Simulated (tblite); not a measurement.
**Run report: CH5O2Si, geometry relaxation (part 1 of 3)**

System: CH5O2Si, multiplicity 2.
Method: GFN2-xTB geometry optimisation, gas phase (tblite 0.8.0).

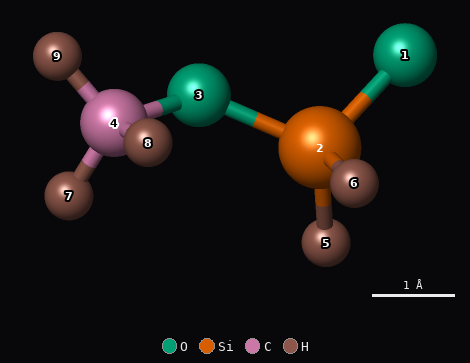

**Figure 1.** The structure as given in the input (ball-and-stick view, seen at a tilt; atoms are numbered from 1 in the order of the input).

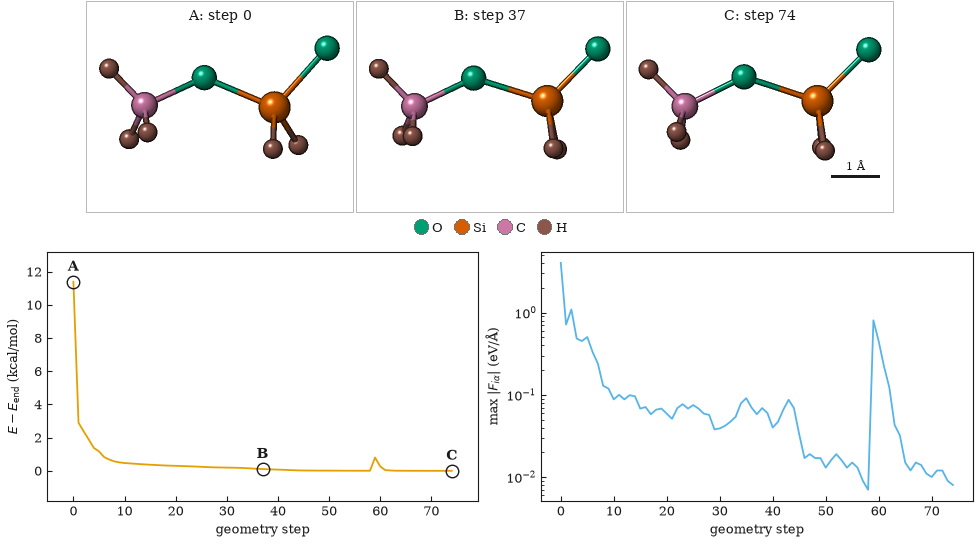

**Figure 2.** Frames of the relaxation (ball-and-stick view, seen at a tilt) above the curves, on which the letters mark them (steps are counted from 0).

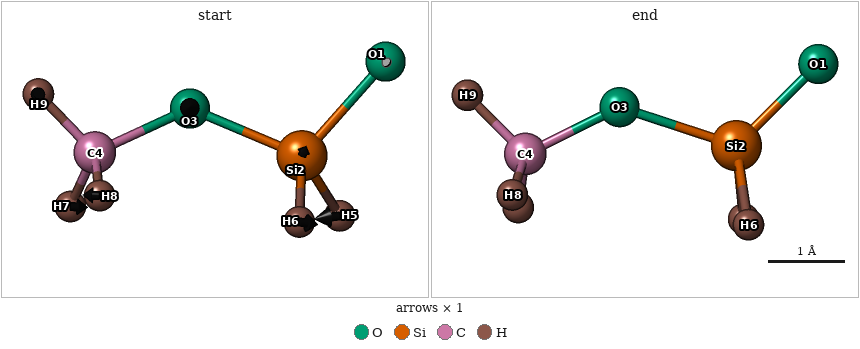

**Figure 3.** Before (left) and after (right) the relaxation, at one scale (ball-and-stick view, seen at a tilt). The black arrows give the displacements, at true length. The largest move after the best rigid fit is that of H5, 0.36 Å. By element the largest moves are H 0.36 Å, O 0.34 Å, Si 0.15 Å, C 0.02 Å. Among the contacts that change: O1–Si2 1.668 → 1.525 Å, O3–C4 1.424 → 1.387 Å, C4–H8 1.117 → 1.095 Å, C4–H7 1.112 → 1.094 Å. Among the angles that change: H5–Si2–H6 110.0° → 95.0°, O1–Si2–H5 104.3° → 115.0°, O1–Si2–O3 109.3° → 116.8°. After 74 geometry steps the energy has fallen by 11.4 kcal/mol. The largest force component goes from 4 to 0.008 eV/Å. (Atoms are counted from 1 in the order of the input.)

The input and output of the run follow.

### The input
```
{"job": {"kind": "relax", "xc": "GFN2-xTB", "basis": "xTB"}, "charge": 0, "multiplicity": 2}
O      1.657900    -0.658200     0.357200
Si     0.090000    -0.635600     0.925100
O     -0.927100    -0.471200    -0.322200
C     -2.226900     0.109500    -0.320500
H     -0.064600    -1.955000     1.647700
H     -0.141200     0.500800     1.878300
H     -2.981500    -0.628700     0.028500
H     -2.273600     0.989100     0.365900
H     -2.488900     0.406100    -1.319300
```

The first line tells a small driver script what to run in tblite; the rest is the geometry in Å.

Run as:
```bash
OMP_NUM_THREADS=1 python <driver script> task.json out
```

### Log
```
step      E/eV     max force
  0    -395.63527    4.252
  1    -396.00370    1.012
  2    -396.02616    1.123
  3    -396.04743    0.499
  4    -396.06950    0.456
  5    -396.07851    0.505
  6    -396.09331    0.376
  7    -396.09983    0.276
  8    -396.10474    0.145
  9    -396.10726    0.124
 10    -396.10898    0.105
 11    -396.10995    0.101
 12    -396.11085    0.094
 13    -396.11177    0.100
 14    -396.11262    0.099
 15    -396.11338    0.084
 16    -396.11410    0.093
 17    -396.11481    0.077
 18    -396.11542    0.077
 19    -396.11587    0.080
 20    -396.11626    0.073
 21    -396.11671    0.073
 22    -396.11719    0.084
 23    -396.11768    0.082
 24    -396.11822    0.075
 25    -396.11886    0.089
 26    -396.11953    0.080
 27    -396.12007    0.070
 28    -396.12041    0.057
 29    -396.12064    0.048
 30    -396.12088    0.053
 31    -396.12114    0.051
 32    -396.12144    0.057
 33    -396.12186    0.067
 34    -396.12249    0.097
 35    -396.12329    0.106
 36    -396.12411    0.083
 37    -396.12480    0.066
 38    -396.12534    0.076
 39    -396.12580    0.069
 40    -396.12619    0.057
 41    -396.12662    0.060
 42    -396.12717    0.082
 43    -396.12772    0.092
 44    -396.12821    0.070
 45    -396.12846    0.034
 46    -396.12858    0.020
 47    -396.12868    0.021
 48    -396.12876    0.018
 49    -396.12880    0.018
 50    -396.12882    0.016
 51    -396.12887    0.018
 52    -396.12894    0.023
 53    -396.12901    0.019
 54    -396.12906    0.017
 55    -396.12908    0.016
 56    -396.12910    0.015
 57    -396.12912    0.012
 58    -396.12914    0.008
 59    -396.09459    0.827
 60    -396.11775    0.451
 61    -396.12755    0.227
 62    -396.12840    0.126
 63    -396.12901    0.055
 64    -396.12912    0.038
 65    -396.12921    0.016
 66    -396.12922    0.014
 67    -396.12925    0.016
 68    -396.12927    0.015
 69    -396.12929    0.015
 70    -396.12931    0.014
 71    -396.12933    0.014
 72    -396.12934    0.013
 73    -396.12935    0.010
 74    -396.12936    0.009
```

### Trajectory as extended XYZ (Å, eV, eV/Å), 75 frames, from step=0 to step=74
```
9
Properties=species:S:1:pos:R:3:forces:R:3 step=0 energy=-395.63527
O     1.6579   -0.6582    0.3572   -3.7120  -0.0550   1.5730
Si    0.0900   -0.6356    0.9251    4.0350   0.0600  -1.3390
O    -0.9271   -0.4712   -0.3222   -1.1380   0.4130   0.1650
C    -2.2269    0.1095   -0.3205    0.2380  -0.3840   1.0410
H    -0.0646   -1.9550    1.6477   -0.0570   0.4830  -0.2340
H    -0.1412    0.5008    1.8783    0.0820  -0.4170  -0.1300
H    -2.9815   -0.6287    0.0285    0.4200   0.2750  -0.1420
H    -2.2736    0.9891    0.3659    0.0550  -0.5260  -0.5130
H    -2.4889    0.4061   -1.3193    0.0770   0.1510  -0.4220
9
Properties=species:S:1:pos:R:3:forces:R:3 step=1 energy=-396.00370
O     1.6049   -0.6589    0.3796   -0.6450  -0.1000   0.4390
Si    0.1476   -0.6348    0.9060    0.6570   0.2790  -0.7170
O    -0.9434   -0.4653   -0.3199   -0.2730   0.0890   0.6370
C    -2.2235    0.1040   -0.3056    0.0370  -0.0600  -0.0100
H    -0.0654   -1.9480    1.6444   -0.1380   0.4770  -0.1900
H    -0.1401    0.4949    1.8765    0.0490  -0.4780  -0.1240
H    -2.9755   -0.6247    0.0265    0.1390   0.0220   0.0150
H    -2.2728    0.9816    0.3586    0.0160  -0.2130  -0.1900
H    -2.4878    0.4082   -1.3253    0.1590  -0.0160   0.1420
9
Properties=species:S:1:pos:R:3:forces:R:3 step=2 energy=-396.02616
O     1.5907   -0.6608    0.3886    1.0920  -0.1280  -0.2290
Si    0.1622   -0.6297    0.8921   -0.9680   0.2770   0.0350
O    -0.9491   -0.4634   -0.3083   -0.1520   0.0080   0.4270
C    -2.2227    0.1026   -0.3051   -0.0190  -0.0460  -0.0050
H    -0.0680   -1.9391    1.6408   -0.1610   0.4540  -0.1650
H    -0.1391    0.4860    1.8741    0.0270  -0.4330  -0.0770
H    -2.9727   -0.6241    0.0267    0.0520  -0.0320   0.0310
H    -2.2725    0.9774    0.3548   -0.0170  -0.0810  -0.0860
H    -2.4849    0.4081   -1.3231    0.1470  -0.0190   0.0690
9
Properties=species:S:1:pos:R:3:forces:R:3 step=3 energy=-396.04743
O     1.5978   -0.6628    0.3891    0.4840  -0.1140  -0.0430
Si    0.1568   -0.6251    0.8882   -0.2440   0.1990  -0.0250
O    -0.9529   -0.4626   -0.3002   -0.1200  -0.0380   0.2180
C    -2.2226    0.1016   -0.3046   -0.0890  -0.0180  -0.0060
H    -0.0705   -1.9313    1.6378   -0.1470   0.4140  -0.1540
H    -0.1385    0.4785    1.8726    0.0200  -0.3550  -0.0260
H    -2.9712   -0.6242    0.0270   -0.0010  -0.0580   0.0360
H    -2.2726    0.9751    0.3526   -0.0400  -0.0070  -0.0300
H    -2.4824    0.4078   -1.3218    0.1370  -0.0230   0.0290
9
Properties=species:S:1:pos:R:3:forces:R:3 step=4 energy=-396.06950
O     1.6090   -0.6688    0.3935    0.0190  -0.0880   0.0400
Si    0.1551   -0.6130    0.8771    0.4510   0.0400   0.0570
O    -0.9629   -0.4622   -0.2818   -0.0400  -0.1340  -0.1900
C    -2.2249    0.0994   -0.3034   -0.1520   0.0300   0.0240
H    -0.0784   -1.9077    1.6288   -0.1310   0.2840  -0.1050
H    -0.1370    0.4570    1.8694   -0.0080  -0.1390   0.1280
H    -2.9685   -0.6257    0.0284   -0.1300  -0.1070   0.0420
H    -2.2738    0.9710    0.3479   -0.0970   0.1410   0.0850
H    -2.4747    0.4070   -1.3192    0.0880  -0.0250  -0.0810
9
Properties=species:S:1:pos:R:3:forces:R:3 step=5 energy=-396.07851
O     1.6158   -0.6729    0.3955   -0.0520  -0.0740   0.0300
Si    0.1599   -0.6069    0.8734    0.5050   0.0030  -0.0120
O    -0.9681   -0.4641   -0.2765    0.0370  -0.1540  -0.2260
C    -2.2282    0.0988   -0.3025   -0.1150   0.0310   0.0440
H    -0.0840   -1.8928    1.6232   -0.1280   0.1870  -0.0640
H    -0.1364    0.4454    1.8702   -0.0240  -0.0270   0.2010
H    -2.9694   -0.6281    0.0297   -0.1580  -0.0890   0.0270
H    -2.2758    0.9713    0.3472   -0.1130   0.1490   0.1000
H    -2.4699    0.4062   -1.3194    0.0480  -0.0280  -0.1000
9
Properties=species:S:1:pos:R:3:forces:R:3 step=6 energy=-396.09331
O     1.6316   -0.6823    0.3984   -0.0320  -0.0440  -0.0340
Si    0.1759   -0.5951    0.8655    0.3320   0.0090  -0.1770
O    -0.9759   -0.4713   -0.2706    0.1170  -0.1100  -0.1510
C    -2.2361    0.0984   -0.2995    0.0310  -0.0100   0.0480
H    -0.0978   -1.8609    1.6115   -0.1300  -0.0210   0.0290
H    -0.1361    0.4234    1.8769   -0.0400   0.1410   0.2870
H    -2.9749   -0.6343    0.0325   -0.1390   0.0050  -0.0230
H    -2.2825    0.9751    0.3479   -0.1120   0.0730   0.0710
H    -2.4602    0.4040   -1.3220   -0.0270  -0.0420  -0.0500
9
Properties=species:S:1:pos:R:3:forces:R:3 step=7 energy=-396.09983
O     1.6407   -0.6876    0.3983    0.0520  -0.0310  -0.0840
Si    0.1871   -0.5894    0.8597    0.1160   0.0580  -0.1660
O    -0.9774   -0.4767   -0.2708    0.0920  -0.0400  -0.0640
C    -2.2393    0.0980   -0.2974    0.0970  -0.0370   0.0270
H    -0.1066   -1.8464    1.6066   -0.1260  -0.0850   0.0580
H    -0.1367    0.4158    1.8853   -0.0240   0.1350   0.2400
H    -2.9801   -0.6371    0.0335   -0.0770   0.0710  -0.0520
H    -2.2877    0.9783    0.3497   -0.0820  -0.0180   0.0220
H    -2.4561    0.4022   -1.3240   -0.0490  -0.0530   0.0200
9
Properties=species:S:1:pos:R:3:forces:R:3 step=8 energy=-396.10474
O     1.6496   -0.6923    0.3960    0.0930  -0.0170  -0.1100
Si    0.1977   -0.5838    0.8530   -0.0630   0.0930  -0.0660
O    -0.9768   -0.4817   -0.2731    0.0480   0.0320   0.0190
C    -2.2400    0.0970   -0.2955    0.1060  -0.0460  -0.0030
H    -0.1161   -1.8371    1.6041   -0.1070  -0.0750   0.0500
H    -0.1376    0.4126    1.8966    0.0110   0.0630   0.1290
H    -2.9857   -0.6378    0.0331   -0.0010   0.1080  -0.0680
H    -2.2934    0.9805    0.3516   -0.0330  -0.1030  -0.0260
H    -2.4540    0.3996   -1.3251   -0.0530  -0.0540   0.0770
9
Properties=species:S:1:pos:R:3:forces:R:3 step=9 energy=-396.10726
O     1.6545   -0.6947    0.3929    0.0460  -0.0060  -0.0970
Si    0.2028   -0.5797    0.8490   -0.0850   0.0800   0.0230
O    -0.9752   -0.4836   -0.2747    0.0250   0.0580   0.0480
C    -2.2385    0.0957   -0.2947    0.0700  -0.0350  -0.0190
H    -0.1225   -1.8346    1.6040   -0.0840  -0.0260   0.0220
H    -0.1378    0.4128    1.9046    0.0360   0.0020   0.0460
H    -2.9885   -0.6361    0.0316    0.0310   0.0880  -0.0590
H    -2.2967    0.9798    0.3523    0.0030  -0.1190  -0.0350
H    -2.4542    0.3973   -1.3243   -0.0420  -0.0430   0.0720
9
Properties=species:S:1:pos:R:3:forces:R:3 step=10 energy=-396.10898
O     1.6570   -0.6962    0.3891   -0.0290   0.0050  -0.0690
Si    0.2054   -0.5759    0.8468   -0.0370   0.0440   0.0880
O    -0.9734   -0.4836   -0.2752    0.0200   0.0550   0.0440
C    -2.2359    0.0943   -0.2945    0.0230  -0.0180  -0.0240
H    -0.1281   -1.8342    1.6046   -0.0620   0.0270  -0.0080
H    -0.1372    0.4137    1.9108    0.0520  -0.0370  -0.0060
H    -2.9898   -0.6332    0.0294    0.0330   0.0310  -0.0350
H    -2.2987    0.9770    0.3521    0.0260  -0.0850  -0.0170
H    -2.4554    0.3950   -1.3224   -0.0260  -0.0220   0.0280
9
Properties=species:S:1:pos:R:3:forces:R:3 step=11 energy=-396.10995
O     1.6572   -0.6968    0.3859   -0.0710   0.0100  -0.0470
Si    0.2064   -0.5731    0.8470    0.0080   0.0100   0.1000
O    -0.9719   -0.4824   -0.2745    0.0230   0.0390   0.0270
C    -2.2340    0.0931   -0.2949   -0.0040  -0.0060  -0.0200
H    -0.1322   -1.8337    1.6049   -0.0490   0.0510  -0.0220
H    -0.1359    0.4136    1.9140    0.0560  -0.0390  -0.0150
H    -2.9898   -0.6310    0.0275    0.0190  -0.0240  -0.0130
H    -2.2993    0.9738    0.3517    0.0310  -0.0350   0.0090
H    -2.4567    0.3934   -1.3209   -0.0130  -0.0060  -0.0180
9
Properties=species:S:1:pos:R:3:forces:R:3 step=12 energy=-396.11085
O     1.6564   -0.6972    0.3821   -0.0880   0.0130  -0.0300
Si    0.2074   -0.5702    0.8489    0.0360  -0.0240   0.0770
O    -0.9703   -0.4807   -0.2730    0.0240   0.0210   0.0070
C    -2.2323    0.0919   -0.2956   -0.0200   0.0030  -0.0110
H    -0.1371   -1.8318    1.6046   -0.0400   0.0550  -0.0250
H    -0.1335    0.4125    1.9168    0.0520  -0.0180   0.0000
H    -2.9894   -0.6296    0.0255    0.0060  -0.0710   0.0040
H    -2.2992    0.9703    0.3515    0.0270   0.0150   0.0310
H    -2.4579    0.3918   -1.3200    0.0020   0.0070  -0.0550
9
Properties=species:S:1:pos:R:3:forces:R:3 step=13 energy=-396.11177
O     1.6547   -0.6977    0.3774   -0.0740   0.0140  -0.0170
Si    0.2088   -0.5673    0.8519    0.0350  -0.0500   0.0260
O    -0.9683   -0.4786   -0.2710    0.0150   0.0080  -0.0070
C    -2.2310    0.0906   -0.2964   -0.0260   0.0090   0.0010
H    -0.1435   -1.8281    1.6035   -0.0350   0.0380  -0.0180
H    -0.1301    0.4106    1.9200    0.0450   0.0160   0.0280
H    -2.9890   -0.6297    0.0236    0.0060  -0.0990   0.0140
H    -2.2988    0.9669    0.3518    0.0150   0.0500   0.0380
H    -2.4589    0.3902   -1.3201    0.0200   0.0140  -0.0660
9
Properties=species:S:1:pos:R:3:forces:R:3 step=14 energy=-396.11262
O     1.6526   -0.6981    0.3722   -0.0360   0.0130  -0.0100
Si    0.2105   -0.5651    0.8554    0.0070  -0.0570  -0.0310
O    -0.9662   -0.4765   -0.2692   -0.0060   0.0050  -0.0120
C    -2.2303    0.0895   -0.2971   -0.0240   0.0110   0.0120
H    -0.1507   -1.8234    1.6020   -0.0350   0.0100  -0.0020
H    -0.1258    0.4088    1.9239    0.0390   0.0450   0.0510
H    -2.9885   -0.6317    0.0220    0.0210  -0.0960   0.0120
H    -2.2983    0.9646    0.3529   -0.0010   0.0550   0.0260
H    -2.4594    0.3888   -1.3214    0.0350   0.0130  -0.0460
9
Properties=species:S:1:pos:R:3:forces:R:3 step=15 energy=-396.11338
O     1.6504   -0.6982    0.3672    0.0070   0.0110  -0.0070
Si    0.2118   -0.5642    0.8581   -0.0320  -0.0400  -0.0660
O    -0.9644   -0.4744   -0.2679   -0.0280   0.0100  -0.0100
C    -2.2302    0.0888   -0.2976   -0.0180   0.0110   0.0160
H    -0.1579   -1.8190    1.6007   -0.0360  -0.0190   0.0150
H    -0.1212    0.4081    1.9285    0.0380   0.0530   0.0530
H    -2.9877   -0.6353    0.0207    0.0430  -0.0680   0.0040
H    -2.2979    0.9635    0.3543   -0.0180   0.0360   0.0010
H    -2.4591    0.3878   -1.3232    0.0440   0.0070  -0.0060
9
Properties=species:S:1:pos:R:3:forces:R:3 step=16 energy=-396.11410
O     1.6483   -0.6980    0.3622    0.0380   0.0090  -0.0030
Si    0.2125   -0.5643    0.8597   -0.0590  -0.0110  -0.0710
O    -0.9632   -0.4722   -0.2671   -0.0390   0.0150  -0.0070
C    -2.2305    0.0883   -0.2978   -0.0110   0.0070   0.0150
H    -0.1655   -1.8154    1.5999   -0.0360  -0.0380   0.0290
H    -0.1160    0.4086    1.9337    0.0410   0.0380   0.0310
H    -2.9859   -0.6400    0.0196    0.0580  -0.0300  -0.0050
H    -2.2978    0.9631    0.3556   -0.0360   0.0090  -0.0240
H    -2.4580    0.3869   -1.3251    0.0430   0.0020   0.0340
9
Properties=species:S:1:pos:R:3:forces:R:3 step=17 energy=-396.11481
O     1.6461   -0.6974    0.3574    0.0450   0.0080   0.0060
Si    0.2123   -0.5647    0.8601   -0.0580   0.0160  -0.0480
O    -0.9627   -0.4697   -0.2666   -0.0310   0.0150  -0.0060
C    -2.2310    0.0881   -0.2978   -0.0030   0.0020   0.0090
H    -0.1735   -1.8129    1.5997   -0.0320  -0.0410   0.0350
H    -0.1099    0.4100    1.9393    0.0470   0.0070  -0.0050
H    -2.9829   -0.6453    0.0183    0.0560   0.0040  -0.0100
H    -2.2984    0.9629    0.3566   -0.0540  -0.0130  -0.0380
H    -2.4562    0.3861   -1.3263    0.0300   0.0010   0.0580
9
Properties=species:S:1:pos:R:3:forces:R:3 step=18 energy=-396.11542
O     1.6443   -0.6966    0.3536    0.0290   0.0070   0.0180
Si    0.2113   -0.5652    0.8595   -0.0300   0.0250  -0.0110
O    -0.9628   -0.4671   -0.2663   -0.0070   0.0120  -0.0100
C    -2.2314    0.0879   -0.2975    0.0040  -0.0020   0.0030
H    -0.1808   -1.8118    1.6003   -0.0250  -0.0270   0.0300
H    -0.1036    0.4115    1.9439    0.0500  -0.0230  -0.0390
H    -2.9791   -0.6501    0.0171    0.0350   0.0220  -0.0090
H    -2.3000    0.9627    0.3567   -0.0660  -0.0190  -0.0340
H    -2.4541    0.3857   -1.3264    0.0100   0.0050   0.0520
9
Properties=species:S:1:pos:R:3:forces:R:3 step=19 energy=-396.11587
O     1.6433   -0.6958    0.3516    0.0070   0.0060   0.0270
Si    0.2102   -0.5652    0.8585    0.0070   0.0130   0.0190
O    -0.9631   -0.4651   -0.2663    0.0190   0.0080  -0.0140
C    -2.2317    0.0878   -0.2973    0.0090  -0.0050  -0.0020
H    -0.1861   -1.8117    1.6014   -0.0160  -0.0070   0.0200
H    -0.0982    0.4122    1.9461    0.0470  -0.0360  -0.0540
H    -2.9758   -0.6531    0.0162    0.0050   0.0200  -0.0030
H    -2.3023    0.9624    0.3561   -0.0680  -0.0110  -0.0170
H    -2.4523    0.3855   -1.3256   -0.0100   0.0110   0.0240
9
Properties=species:S:1:pos:R:3:forces:R:3 step=20 energy=-396.11626
O     1.6427   -0.6951    0.3507   -0.0070   0.0040   0.0320
Si    0.2094   -0.5650    0.8579    0.0360  -0.0110   0.0330
O    -0.9630   -0.4634   -0.2665    0.0360   0.0080  -0.0150
C    -2.2318    0.0876   -0.2970    0.0100  -0.0050  -0.0060
H    -0.1907   -1.8117    1.6026   -0.0080   0.0120   0.0090
H    -0.0931    0.4121    1.9468    0.0410  -0.0330  -0.0510
H    -2.9731   -0.6552    0.0155   -0.0220   0.0080   0.0020
H    -2.3057    0.9619    0.3553   -0.0590   0.0000   0.0040
H    -2.4511    0.3857   -1.3245   -0.0260   0.0160  -0.0090
```

Run time: the GFN2-xTB geometry optimisation behind this (9 atoms in its input) took 0.2 s of wall time on one thread of AMD EPYC 7R43. The host was shared, so the time is rough.
